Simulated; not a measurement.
CH3PSi2 (SMILES C[Si]1=[Si]=P1)

```tsv
atom	x (Å)	y (Å)	z (Å)
C	-0.2603	-0.6107	0.4432
P	3.2126	-1.2679	-0.3191
Si	1.3544	-1.5395	0.6400
Si	3.0194	-2.9283	1.2255
H	-0.5854	-0.6763	-0.6068
H	-0.0925	0.4518	0.6795
H	-1.0479	-1.0109	1.0964
```

Geometry: PBE0-D3(BJ)/def2-SVP.

Level of theory: isolated molecule in a Gaussian basis; Kohn-Sham density functional theory, functional PBE0.

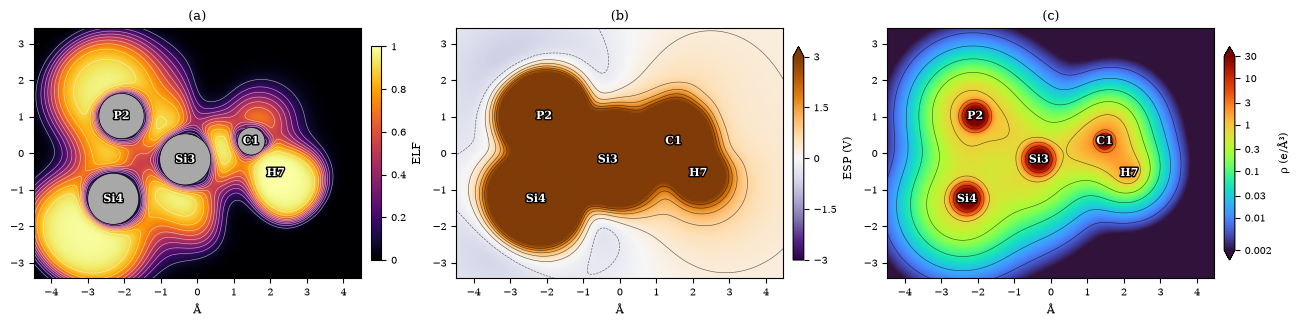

Figure 1. (a) ELF; (b) electrostatic potential; (c) electron density on the plane of atoms Si3, C1 and H7. Grey discs cover the atomic cores in the ELF map.

> Read the bonding off the picture.

- Atoms in the plane: C, P, Si and H.
- C–Si (1.87 Å): ρ is about 0.94 e/Å³ halfway; the ELF peaks at about 0.95 between the atoms; a shared electron pair.
- Si–P (2.11 Å): the density is about 0.8 e/Å³ at the midpoint; the ELF peaks at about 0.85 between the atoms, as expected for localised, covalent bonding.
- Si–Si (2.25 Å): ρ is about 0.56 e/Å³ halfway; the ELF peaks at about 0.75 between the atoms.
- C–H (1.10 Å): ρ at the midpoint is about 1.9 e/Å³; the ELF climbs to about 1 towards the hydrogen, as it does in any bond to H; a covalent bond by its length.
- Si–P (2.28 Å): ρ is about 0.65 e/Å³ halfway; the ELF peaks at about 0.80 between the atoms: a covalent bond.
- The ELF also peaks beside Si4 and P2, away from the bonds: lone-pair regions.
- In this plane, outside the dense part of the molecule, the potential is most negative (−0.7 V) near P2.

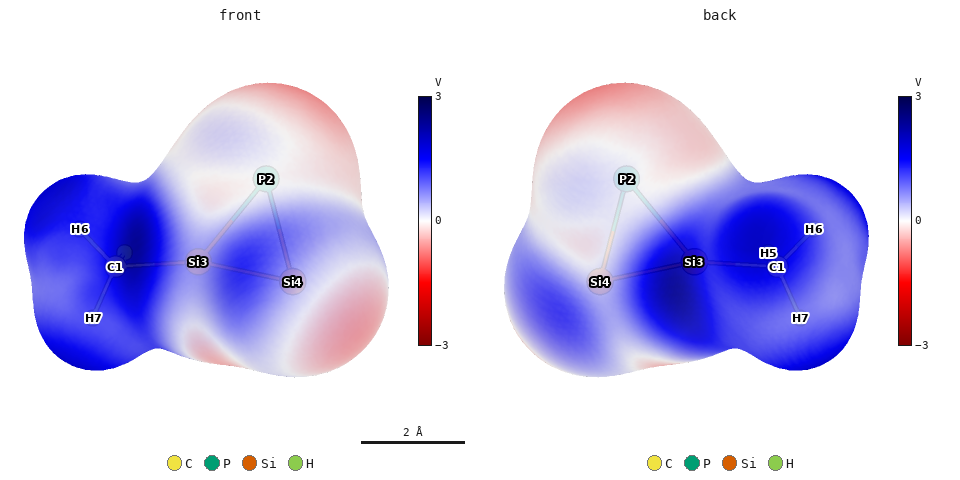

Figure 2. The molecular electrostatic potential painted on the density surface at 0.004 e/bohr³, seen from the front and from behind; red is negative and blue positive.

> Which sites attract a positive test charge, and which a negative one?

A positive charge is drawn to the negative regions and a negative charge to the positive ones. The most negative region (about −0.6 V, or −14 kcal/mol for a unit charge) lies over P2, the most positive (about +2.3 V, or +53 kcal/mol for a unit charge) over Si3.

> How polar is the molecule by this calculation?

Its dipole moment is 3.02 D.

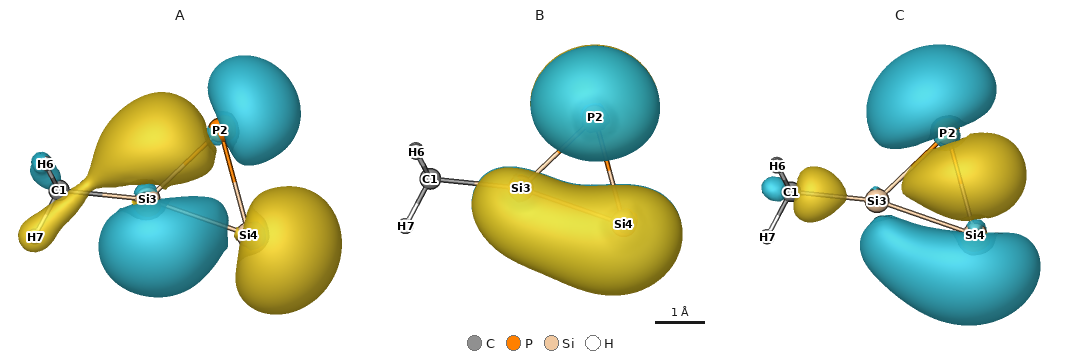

Figure 3. Three frontier orbitals at ±0.08 Å⁻³ᐟ² (yellow and cyan are the two phases), in no order.

> Which picture is the HOMO−1, the HOMO and the LUMO?

C is the HOMO−1 (−6.73 eV). By Hirshfeld shares it lies mainly on P2 (about 45 %), Si4 (about 40 %) and Si3 (about 10 %). A is the HOMO (−6.04 eV). It lies mainly on Si4 (about 35 %), Si3 (about 30 %) and P2 (about 25 %). B is the LUMO (−2.33 eV). Its weight (Hirshfeld) is mainly on P2 (about 45 %), Si4 (about 35 %) and Si3 (about 20 %); π-antibonding (π*) across P2–Si4.

> What is the HOMO–LUMO gap?

3.71 eV between the orbital energies.

The run behind this (7 atoms in its input) took 6.3 s of wall time on 2 threads of Intel Xeon Platinum 8259CL (Skylake/Cascade Lake). Command: `dft run input.yaml --threads 2 --pin off --max-ram 4350MiB --events-out events.jsonl --progress --plain --runs-dir runs`. The host was shared, so the time is rough. The program was a development build.
